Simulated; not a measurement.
SiH2F2: several calculations on one system

### Relaxation

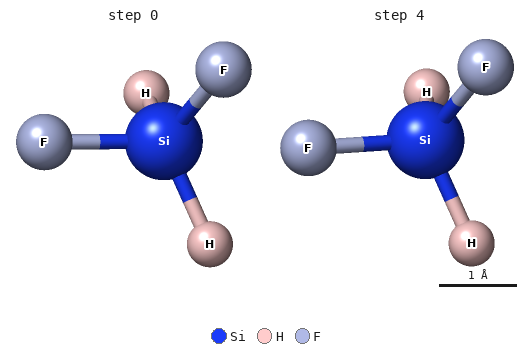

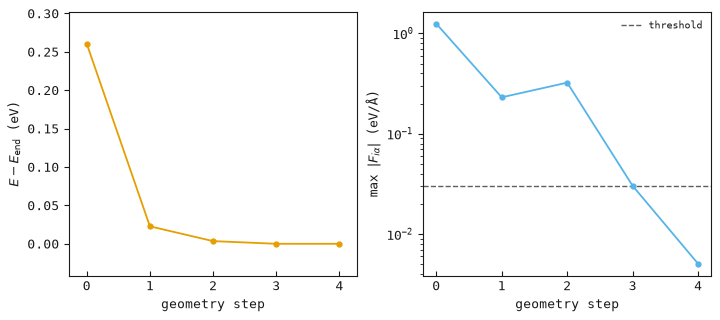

First and last geometry of a relaxation of SiH₂F₂, with the history of the run. Style: ball-and-stick. Shown at a tilt.

The run was meant to prepare an end point of a later path (reaction) calculation, from a guessed geometry; whether the relaxed structure still is that end point isn't judged here.

These are results of RKS CAM-B3LYP/def2-SVP, not measurements.

Input
```yaml
crystal:
  periodic: [false, false, false]
  atoms:
    - { symbol: Si, position_ang: [0.152831, -0.023845, 0.176837] }
    - { symbol: H, position_ang: [0.371083, 0.038715, 1.606143] }
    - { symbol: F, position_ang: [1.716613, 0.004196, -0.100466] }
    - { symbol: F, position_ang: [-0.551002, 1.285363, -0.426508] }
    - { symbol: H, position_ang: [-0.507625, -1.198429, -0.419607] }
basis:
  gaussian: { orbitals: def2-SVP }
hamiltonian:
  xc: cam_b3lyp
relax:
  f_tol: 0.03
  max_steps: 50
```

Launched with:
```bash
dft run input.yaml --threads 1 --pin off --max-ram 2048MiB --backend cpu --events-out ev --progress --plain --runs-dir out
```

Question: Read the history and describe the run.

Answer: It converged. The atom that moves furthest after the best rigid fit is H2 (0.20 Å). By element the largest moves are H 0.20 Å, F 0.19 Å, Si 0.06 Å. Some distances before and after: Si1–H2 1.447 → 1.476 Å, Si1–F3 1.588 → 1.608 Å. Bond angles that change, for instance: H2–Si1–F3 91.3° → 108.6°, H2–Si1–H5 120.1° → 114.5°, H2–Si1–F4 113.7° → 108.6°. After 4 geometry steps the energy has fallen by 0.261 eV. Largest force component: 1.2 eV/Å at the start, 0.0051 eV/Å at the end.

### Relaxation

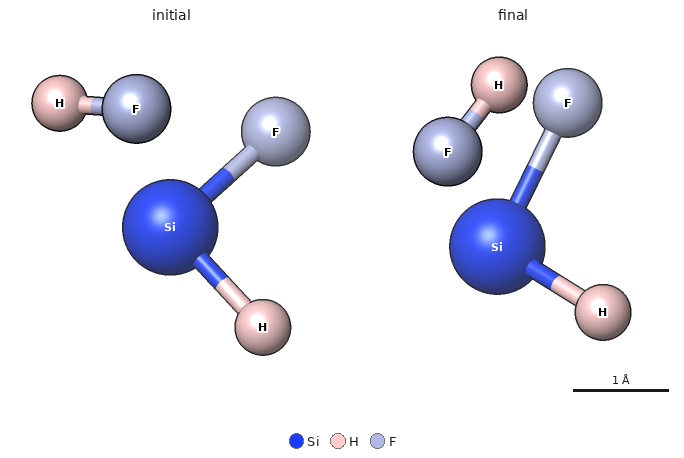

The structure of SiH$_{2}$F$_{2}$ before (left) and after (right) a relaxation, at one scale.

The picture is a ball-and-stick view, seen from a free direction.

The run was meant to prepare an end point of a later path (reaction) calculation, from a guessed geometry; whether the relaxed structure still is that end point isn't judged here.

The calculation used RKS CAM-B3LYP/def2-SVP.

The input:
```yaml
crystal:
  periodic: [false, false, false]
  atoms:
    - { symbol: Si, position_ang: [-0.776462, -0.024553, 0.190762] }
    - { symbol: H, position_ang: [1.500272, 0.104005, 1.567035] }
    - { symbol: F, position_ang: [1.940459, -0.093693, 0.776629] }
    - { symbol: F, position_ang: [-0.79005, 1.250135, -0.827753] }
    - { symbol: H, position_ang: [-0.692319, -1.129894, -0.870273] }
basis:
  gaussian: { orbitals: def2-SVP }
hamiltonian:
  xc: cam_b3lyp
relax:
  f_tol: 0.03
  max_steps: 50
```

Launched with:
```bash
dft run input.yaml --threads 1 --pin off --max-ram 2048MiB --backend cpu --events-out ev --progress --plain --runs-dir out
```

### Summarise the run.

The atom that moves furthest after the best rigid fit is H2 (1.12 Å). Largest moves by element: H 1.12 Å, F 0.87 Å, Si 0.26 Å. Some distances before and after: Si1–F3 2.780 → 2.227 Å, Si1–F4 1.632 → 1.684 Å, H2–F3 0.926 → 0.946 Å. Over 23 accepted moves (26 points after the start) the energy falls by 6.91 kcal/mol. The largest force component goes from 0.26 to 0.013 eV/Å. The line search rejected the trial steps at points 4, 13, 16 of the run, counted from 0. The run took 37 s on 1 thread of Arm Neoverse V1, with other jobs on the host, peak memory 0.11 GiB.

Limits of the set-up: the start holds two separate molecules, 2.7 Å apart at their closest, whose relative position is a soft coordinate and is computed without a dispersion correction.

### Path

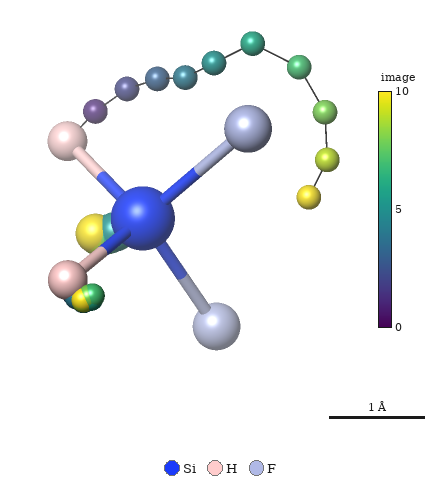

NEB run on SiH$_{2}$F$_{2}$. Images are numbered from 0 (start) to 10 (end). The start is drawn whole; smaller spheres mark the moving atoms (Si, H) in the later images, joined by lines and coloured by the number of the image. The picture is a ball-and-stick view, seen from a free direction.

All numbers below come from RKS CAM-B3LYP/def2-SVP. Run with 9 movable images; climbing image; force threshold 0.03 eV/Å; iteration limit 60; starting path through a guess of the saddle point.

Question: Describe the path and its energy.

Answer: Breaking: F–Si (1.61 → 2.23 Å), H–Si (1.48 → 2.33 Å). Forming: F–H (2.51 → 0.95 Å). The highest point, image 4, lies 3.82 eV above the start and 0.68 eV above the end; the end is at +3.15 eV relative to the start. The band converged in 13 iterations. The largest component of the band force went from 18 to 0.017 eV/Å. The climbing image converged on the top of the path. Its vibrational analysis gives one imaginary mode (1277i cm⁻¹), as a transition state must have.

The run took 2.6 min on 1 thread of Arm Neoverse V1, with other jobs on the host, peak memory 0.11 GiB.
